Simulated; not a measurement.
A series of calculations on C₃H₇NO

## 1. Relaxation

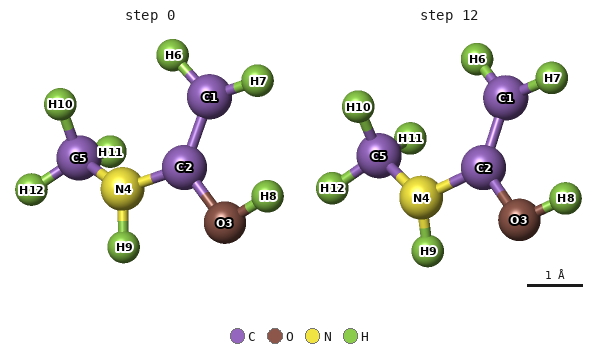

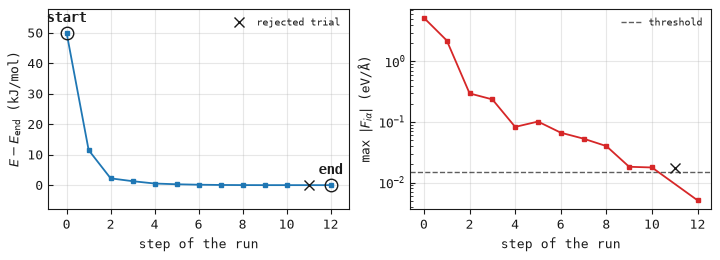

First and last geometry of a relaxation of C₃H₇NO, with the history of the run. A ball-and-stick model, seen at a tilt.

The run was meant to prepare an end point of a later path (torsion) calculation, from a guessed geometry; whether the relaxed structure still is that end point isn't judged here.

All numbers below come from RKS PBE-D4/6-31G*.

Input file:
```yaml
crystal:
  periodic: [false, false, false]
  atoms:
    - { symbol: C, position_ang: [1.2335, -0.3742, 0.9459] }
    - { symbol: C, position_ang: [-0.1188, -0.4761, 0.6634] }
    - { symbol: O, position_ang: [-0.9002, -1.4127, 1.3021] }
    - { symbol: "N", position_ang: [-0.7677, 0.2575, -0.2394] }
    - { symbol: C, position_ang: [-0.3151, 0.9609, -1.3895] }
    - { symbol: H, position_ang: [1.7824, 0.4369, 0.4282] }
    - { symbol: H, position_ang: [1.7209, -0.9401, 1.6715] }
    - { symbol: H, position_ang: [-0.2652, -1.8269, 1.972] }
    - { symbol: H, position_ang: [-1.7393, -0.1809, -0.3509] }
    - { symbol: H, position_ang: [0.393, 1.7429, -1.0348] }
    - { symbol: H, position_ang: [0.1704, 0.2872, -2.048] }
    - { symbol: H, position_ang: [-1.117, 1.4702, -1.8864] }
basis:
  gaussian: { orbitals: "6-31G*" }
hamiltonian:
  xc: pbe
  dispersion: d4
relax:
  f_tol: 0.015
  max_steps: 40
```

Run as
```bash
dft run input.yaml --threads 1 --pin off --max-ram 2048MiB --backend cpu --events-out ev --progress --plain --runs-dir out
```

Question: Read the history and describe the run.

Answer: It converged. H6 moves most after the best rigid fit: 0.36 Å. Largest moves by element: H 0.36 Å, O 0.21 Å, N 0.16 Å, C 0.13 Å. Some distances before and after: C2–N4 1.332 → 1.387 Å, C5–H11 1.060 → 1.111 Å, C1–H7 1.041 → 1.092 Å, N4–H9 1.072 → 1.021 Å. Bond angles that change, for instance: C2–N4–C5 131.7° → 119.1°, C2–N4–H9 106.7° → 112.2°, O3–C2–N4 114.4° → 109.0°. The energy falls by 49.9 kJ/mol in 11 accepted moves (12 points after the start). The largest force component goes from 5.2 to 0.0051 eV/Å. The line search rejected the trial step at point 11 of the run, counted from 0.

## 2. Relaxation

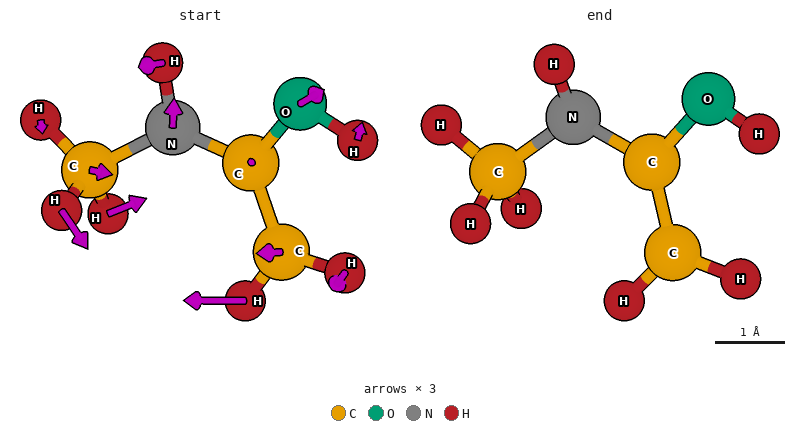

The structure of C3H7NO before (left) and after (right) a relaxation, at one scale. The purple arrows give the displacements, magnified 3 times.

A ball-and-stick model, seen at a tilt.

The run was meant to prepare an end point of a later path (torsion) calculation, from a guessed geometry; whether the relaxed structure still is that end point isn't judged here.

Level of theory: RKS PBE-D4/6-31G* in the program.

Input file:
```yaml
crystal:
  periodic: [false, false, false]
  atoms:
    - { symbol: C, position_ang: [1.2335, -0.3742, 0.9459] }
    - { symbol: C, position_ang: [-0.1188, -0.4761, 0.6634] }
    - { symbol: O, position_ang: [-0.70695, 0.3573, -0.2614] }
    - { symbol: "N", position_ang: [-0.96081, -1.32204, 1.25474] }
    - { symbol: C, position_ang: [-0.90766, -1.98734, 2.5105] }
    - { symbol: H, position_ang: [1.7824, 0.4369, 0.4282] }
    - { symbol: H, position_ang: [1.7209, -0.9401, 1.6715] }
    - { symbol: H, position_ang: [0.0756, 0.87832, -0.63517] }
    - { symbol: H, position_ang: [-1.94844, -1.03128, 0.95695] }
    - { symbol: H, position_ang: [-0.01258, -2.64853, 2.49071] }
    - { symbol: H, position_ang: [-0.82675, -1.27095, 3.28732] }
    - { symbol: H, position_ang: [-1.75889, -2.6212, 2.66205] }
basis:
  gaussian: { orbitals: "6-31G*" }
hamiltonian:
  xc: pbe
  dispersion: d4
relax:
  f_tol: 0.015
  max_steps: 40
```

Run as
```bash
dft run input.yaml --threads 1 --pin off --max-ram 2048MiB --backend cpu --events-out ev --progress --plain --runs-dir out
```

Question: Summarise the run.

Answer: The atom that moves furthest after the best rigid fit is H7 (0.36 Å). By element the largest moves are H 0.36 Å, O 0.21 Å, N 0.16 Å, C 0.15 Å. Near-neighbour distances that change, for instance: C2–N4 1.332 → 1.387 Å, C5–H11 1.060 → 1.111 Å, N4–H9 1.072 → 1.021 Å, C1–H7 1.041 → 1.089 Å. Among the angles between lasting bonds that change: C2–N4–C5 131.7° → 119.0°, C2–N4–H9 106.7° → 112.2°, O3–C2–N4 114.4° → 109.0°. The energy falls by 0.517 eV in 10 accepted moves (12 points after the start). The largest force component goes from 5 to 0.01 eV/Å. The line search rejected the trial steps at points 8, 10 of the run, counted from 0. Cost: 23 s on 1 thread of Intel(R) Xeon(R) 6975P-C (Granite Rapids) (shared host), peak memory 0.19 GiB.

## 3. Path

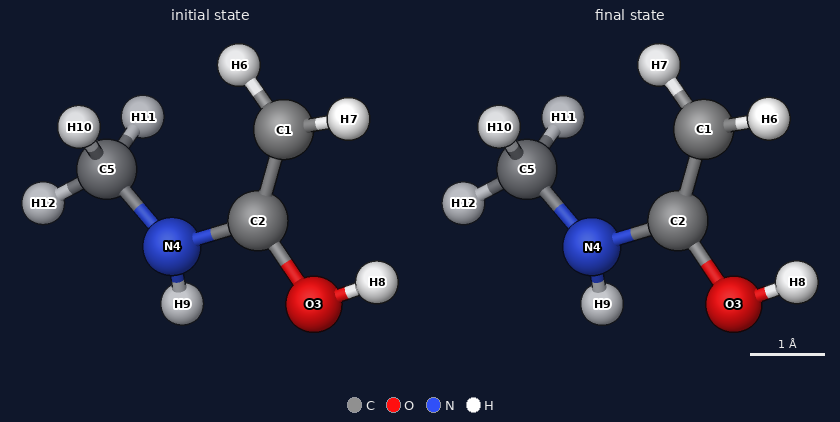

The two relaxed end points of a path for C$_{3}$H$_{7}$NO. A ball-and-stick model, seen at a tilt.

All numbers below come from RKS PBE-D4/6-31G*.

Set-up: 9 movable images; climbing image; force threshold 0.05 eV/Å; iteration limit 60.

Start:
```xyz
12

C     1.2225   -0.3667    0.8104
C    -0.1225   -0.4752    0.6733
O    -0.9219   -1.2736    1.4633
N    -0.9217    0.2093   -0.2300
C    -0.2931    0.9841   -1.2823
H     1.8193    0.2386    0.1295
H     1.7391   -0.8461    1.6449
H    -0.3197   -1.8133    2.0129
H    -1.7346   -0.3370   -0.5180
H     0.3045    1.7950   -0.8313
H     0.3807    0.3863   -1.9334
H    -1.0759    1.4435   -1.9052
```

End:
```xyz
12

C     1.2221   -0.3658    0.8104
C    -0.1230   -0.4744    0.6737
O    -0.9213   -1.2746    1.4624
N    -0.9228    0.2110   -0.2288
C    -0.2930    0.9846   -1.2818
H     1.7387   -0.8503    1.6421
H     1.8196    0.2400    0.1306
H    -0.3189   -1.8138    2.0120
H    -1.7344   -0.3368   -0.5183
H     0.3032    1.7966   -0.8311
H     0.3820    0.3860   -1.9307
H    -1.0754    1.4423   -1.9065
```

**Predict the minimum-energy path and its barrier.**

The barrier is about 1.58 eV in both directions, with image 5 at the top; the ends have the same energy. The motion is a rotation about the C1–C2 bond by about 180°. No bond forms or breaks between the ends. Among the angles between lasting bonds that change up to the highest image: C2–O3–H8 106.5° → 95.1°, C2–C1–H6 121.6° → 110.9°. The band is converged.

Energies of the converged images:

```
image  path (Å)  E (eV)
    0      0.00   0.000
    1      0.69   0.034
    2      1.38   0.087
    3      2.07   0.216
    4      2.76   0.898
    5      3.45   1.576
    6      4.08   0.980
    7      4.71   0.292
    8      5.34   0.102
    9      5.97   0.036
   10      6.61   0.000
```

The geometry at the top of the path:

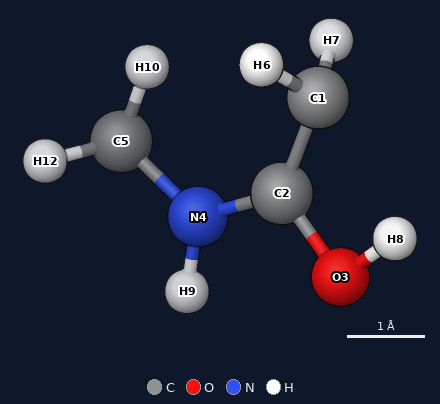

Cost: 4.4 min on 1 thread of Intel(R) Xeon(R) 6975P-C (Granite Rapids), with other jobs on the host, peak memory 0.19 GiB.
